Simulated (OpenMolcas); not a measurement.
# H3PO (phosphinous acid), step by step

Wanted: the energy (HF/ANO-R0), then the vertical excitations (CASSCF(14,11)/ANO-R2), then the vertical excitations (MC-PDFT[ftLSDA](14,11)/ANO-R2) of H3PO (phosphinous acid). 

The results are computed with OpenMolcas 26.06.

## Step 1: The molecule

The species is H3PO (5 atoms), meant as a singlet with charge 0. As SMILES, `OP`. The coordinates come from a GFN2-xTB relaxation. This is one conformer, not always the lowest.

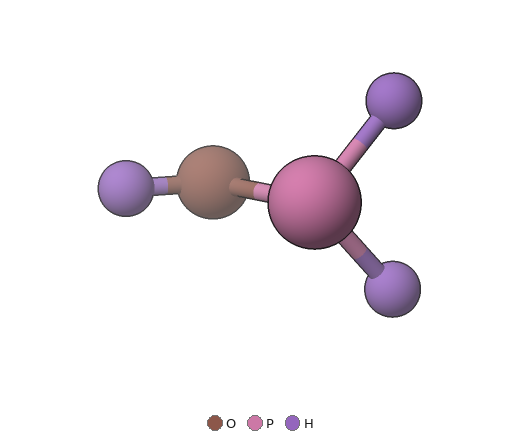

Viewed from a chosen angle; oxygen brown, phosphorus pink, hydrogen purple.

## Step 2: The energy at HF/ANO-R0 (sfX2C) (run 1)

step1.inp reads:

```
>>> EXPORT MOLCAS_PRINT=2

&gateway
  coord
  5
  bohr
  O      0.61778926    -1.01759862     1.44471452
  P      0.14280660     0.44482263    -1.25678126
  H      2.08536947    -2.07849087     1.43626744
  H     -2.43300349    -0.15414496    -1.44040594
  H     -0.41296185     2.80541182    -0.18379476
  basis=ANO-R0
  group=NoSym

&seward

&scf
  prorbitals=1 2
```

Command:

```sh
export MOLCAS_MEM=1860
pymolcas step1.inp > step1.log
```

The log of the run:

```text
--- Start Module: gateway ---
[...]
--- Stop Module: gateway /rc=_RC_ALL_IS_WELL_ ---
--- Start Module: seward ---
[...]
      Basis functions           17
--- Stop Module: seward /rc=_RC_ALL_IS_WELL_ ---
--- Start Module: scf ---
[...]
       Convergence after  11 Iterations
[...]
::    Total SCF energy                               -417.6924456116
[...]
      Total spin, S                                     0.0000000000
[...]
      Total electronic charge=   26.000000
      Total            charge=   -0.000000
[...]
      Dipole Moment (debye):
      Origin of the operator (angstrom)=    0.1433   -0.0203   -0.1695
                   X=  1.2482E+00               Y= -1.0275E+00               Z=  3.1815E-01           Total=  1.6477E+00
      Quadrupole Moment (debye*angstrom):
[...]
--- Stop Module: scf /rc=_RC_ALL_IS_WELL_ ---
[...]
```

Wall time 1.9 s (1 thread of Arm Neoverse V2, shared host); peak memory 0.37 GiB.

## Step 3: The excited states at CASSCF(14,11)/ANO-R2 (sfX2C, RICD fitting, 3 states averaged) (run 2)

step2.inp reads:

```
* H3OP CASSCF
>>> EXPORT MOLCAS_PRINT=2
&GATEWAY
Coord
5
bohr
O      0.61778926    -1.01759862     1.44471452
P      0.14280660     0.44482263    -1.25678126
H      2.08536947    -2.07849087     1.43626744
H     -2.43300349    -0.15414496    -1.44040594
H     -0.41296185     2.80541182    -0.18379476
Basis = ANO-R0
Group = NoSym
&SEWARD
&RASSCF
FileOrb = $CurrDir/step1.ScfOrb
Spin = 1
Nactel = 14 0 0
Inactive = 6
Ras2 = 11
CIRoot = 3 3 1
OrbListing = Nothing
>>> COPY $Project.RunFile RUNFIL1
>>> COPY $Project.RasOrb INPORB
&GATEWAY
Coord
5
bohr
O      0.61778926    -1.01759862     1.44471452
P      0.14280660     0.44482263    -1.25678126
H      2.08536947    -2.07849087     1.43626744
H     -2.43300349    -0.15414496    -1.44040594
H     -0.41296185     2.80541182    -0.18379476
Basis = ANO-R2
Group = NoSym
RICD
&SEWARD
>>> COPY $Project.RunFile RUNFIL2
&EXPBAS
&RASSCF
FileOrb = $Project.ExpOrb
Spin = 1
Nactel = 14 0 0
Inactive = 6
Ras2 = 11
CIRoot = 3 3 1
OrbListing = Nothing
OrbAppear = Compact
```

Command:

```sh
export MOLCAS_MEM=1860
pymolcas step2.inp > step2.log
```

The log of the run:

```text
[...]
      Basis functions           17
[...]
      Number of active orbitals                 11
[...]
      Spin quantum number                      0.0
[...]
      Active orbitals                           11
[...]
      Number of CSFs                         32670
[...]
      Number of root(s) required                 3
[...]
      Convergence after  5 iterations
[...]
      Natural orbitals and occupation numbers for root  1
      sym 1:   1.996834   1.991772   1.981030   1.976463   1.968646   1.987809   1.956850   0.048815   0.037136   0.022240
               0.032404
      Natural orbitals and occupation numbers for root  2
      sym 1:   1.993617   1.986128   1.958205   1.978901   1.949724   1.928449   1.153230   0.861630   0.091002   0.057995
               0.041118
      Natural orbitals and occupation numbers for root  3
      sym 1:   1.996232   1.992283   1.987026   1.972822   1.963917   1.024175   1.953945   0.982094   0.033828   0.044693
               0.048984
[...]
::    RASSCF root number  1 Total energy:   -417.78168243
::    RASSCF root number  2 Total energy:   -417.56317747
::    RASSCF root number  3 Total energy:   -417.55767100
[...]
      Basis functions          114
[...]
      Convergence after 25 iterations
[...]
      Natural orbitals and occupation numbers for root  1
      sym 1:   1.999553   1.997554   1.974438   1.999378   1.977524   1.977654   1.996034   0.004656   0.022617   0.023331
               0.027261
      Natural orbitals and occupation numbers for root  2
      sym 1:   1.999151   1.995940   1.976799   1.998834   1.970465   1.975959   1.023593   0.987115   0.024853   0.020500
               0.026792
[...]
::    RASSCF root number  1 Total energy:   -418.37253562
::    RASSCF root number  2 Total energy:   -418.14222342
::    RASSCF root number  3 Total energy:   -418.09458017
[...]
```

It took 1.9 min on 1 thread of Arm Neoverse V2, shared host; peak memory 0.37 GiB.

The roots found:

| excited state | energy (eV) |
| --- | --- |
| 1 | 6.267 |
| 2 | 7.564 |

## Step 4: The excited states at MC-PDFT[ftLSDA](14,11)/ANO-R2 (sfX2C, RICD fitting, 3 states averaged) (run 3)

step3.inp reads:

```
&GATEWAY
 Coord
 5
 bohr
 O      0.61778926    -1.01759862     1.44471452
 P      0.14280660     0.44482263    -1.25678126
 H      2.08536947    -2.07849087     1.43626744
 H     -2.43300349    -0.15414496    -1.44040594
 H     -0.41296185     2.80541182    -0.18379476
 Basis=ANO-R2
 Group=NoSym
 RICD

&SEWARD

&RASSCF
 FileOrb=$CurrDir/step2.RasOrb
 Spin=1
 Nactel=14 0 0
 Inactive=6
 Ras2=11
 CIRoot=3 3 1
 OrbListing=Nothing
 OrbAppear=Compact
 CMSI

&MCPDFT
 KSDFT=FT:LSDA
 MSPDFT
```

Command:

```sh
export MOLCAS_MEM=1860
pymolcas step3.inp > step3.log
```

The log of the run:

```text
[...]
      Basis functions          114
[...]
      Number of active orbitals                 11
[...]
      Spin quantum number                      0.0
[...]
      Active orbitals                           11
[...]
      Number of CSFs                         32670
[...]
      Number of root(s) required                 3
[...]
      Convergence after  7 iterations
[...]
      printout of CI-coefficients larger than  0.05 for root  1
      energy=    -418.253084
      conf/sym  11111111111     Coeff  Weight
             1  22222220000   0.69001 0.47612
             2  222222ud000  -0.68934 0.47519
[...]
      Natural orbitals and occupation numbers for root  1
      sym 1:   1.998736   1.994554   1.982865   1.998984   1.976459   1.976843   1.820470   0.181023   0.023725   0.021503
               0.024839
      Natural orbitals and occupation numbers for root  2
      sym 1:   1.999384   1.998052   1.977121   1.999458   1.970687   1.977244   1.862353   0.148943   0.023085   0.017655
               0.026018
      Natural orbitals and occupation numbers for root  3
      sym 1:   1.999515   1.997962   1.978829   1.977853   1.973383   1.009017   1.995916   1.003990   0.016250   0.020504
               0.026781
[...]
::    RASSCF root number  1 Total energy:   -418.25308365
::    RASSCF root number  2 Total energy:   -418.26163875
::    RASSCF root number  3 Total energy:   -418.09461681
[...]
      Dipole Moment (debye):
      Origin of the operator (angstrom)=    0.1433   -0.0203   -0.1695
                   X= -1.4658E+00               Y=  5.9273E-01               Z=  9.5685E-01           Total=  1.8481E+00
      Quadrupole Moment (debye*angstrom):
[...]
::    MSPDFT root number  1 Total energy:   -418.04581663
::    MSPDFT root number  2 Total energy:   -417.81523357
::    MSPDFT root number  3 Total energy:   -417.79123693
[...]
```

Run time: 35 s. Hardware: 1 thread of Arm Neoverse V2, shared host; peak memory 0.082 GiB.

The roots found:

| excited state | energy (eV) |
| --- | --- |
| 1 | 6.274 |
| 2 | 6.927 |

## Step 5: Outcome

| quantity | value |
| --- | --- |
| run 1, HF/ANO-R0: total energy | -417.69245 Eh |
| run 1, HF/ANO-R0: dipole moment | 1.65 D |
| run 1, HF/ANO-R0: HOMO energy | -10.09 eV |
| run 1, HF/ANO-R0: LUMO energy | 3.98 eV |
| run 1, HF/ANO-R0: HOMO–LUMO gap | 14.07 eV |
| run 2, CASSCF(14,11)/ANO-R2: energy of the lowest of 3 roots | -418.37254 Eh |
| run 2, CASSCF(14,11)/ANO-R2: dipole moment (CASSCF density) | 0.70 D |
| run 2, CASSCF(14,11)/ANO-R2: lowest excitation energy within this active space | 6.27 eV |
| run 3, MC-PDFT[ftLSDA](14,11)/ANO-R2: energy of the lowest of 3 roots | -418.04582 Eh |
| run 3, MC-PDFT[ftLSDA](14,11)/ANO-R2: lowest excitation energy within this active space | 6.27 eV |

What this shows: The basis has no diffuse functions, so Rydberg states are missing or pushed up, and the true lowest state may lie lower.
